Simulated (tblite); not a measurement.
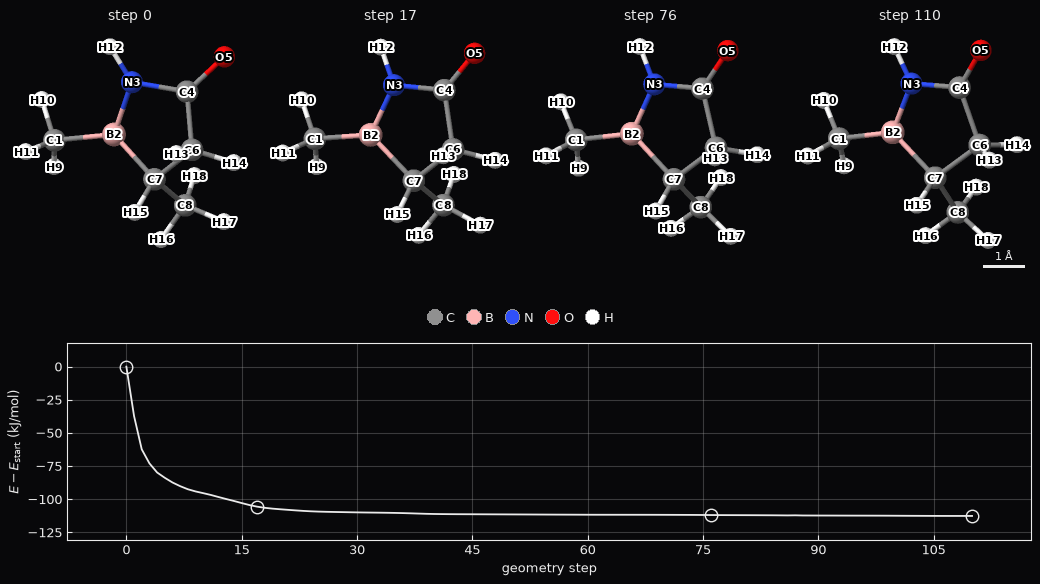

Frames of a relaxation of C5H10BNO, marked on the history of the run. A ball-and-stick model, seen at a tilt.

Method: GFN2-xTB geometry optimisation, gas phase in tblite. 

> What happens along the run?

Over 110 geometry steps the energy falls by 112.5 kJ/mol. O5 moves most after the best rigid fit: 1.00 Å. By element the largest moves are O 1.00 Å, H 0.86 Å, C 0.36 Å, B 0.15 Å, N 0.04 Å. Some distances before and after: B2–N3 1.537 → 1.406 Å, C4–O5 1.268 → 1.205 Å, N3–C4 1.441 → 1.382 Å, N3–H12 1.043 → 1.011 Å. Bond angles that change, for instance: C4–N3–H12 126.3° → 116.5°, B2–N3–C4 105.1° → 114.9°, H9–C1–H11 115.0° → 106.2°. Among other motions, torsion angles change about C4–C6 by about 40°, N3–C4 by about 35°, C6–C7 by about 30°. The run took 1.1 s on 1 thread of Arm Neoverse N1, with other jobs on the host. From step 0 to 17: H12 moves most (0.53 Å), energy −105.5 kJ/mol. From step 17 to 76: H17 moves most (0.37 Å), energy −6.33 kJ/mol. From step 76 to 110: H14 moves most (0.42 Å), energy −0.67 kJ/mol.

| step | E − E(0), kJ/mol |
| --- | --- |
| 0 | 0.00 |
| 1 | -37.24 |
| 2 | -62.35 |
| 3 | -72.92 |
| 4 | -79.79 |
| 5 | -83.80 |
| 6 | -87.33 |
| 7 | -90.11 |
| 8 | -92.42 |
| 9 | -94.07 |
| 10 | -95.37 |
| 15 | -102.83 |
| 21 | -107.94 |
| 26 | -109.43 |
| 31 | -109.95 |
| 36 | -110.40 |
| 42 | -111.20 |
| 47 | -111.32 |
| 52 | -111.44 |
| 57 | -111.57 |
| 63 | -111.65 |
| 68 | -111.67 |
| 73 | -111.76 |
| 78 | -111.93 |
| 84 | -112.05 |
| 89 | -112.22 |
| 94 | -112.29 |
| 99 | -112.35 |
| 105 | -112.51 |
| 110 | -112.55 |
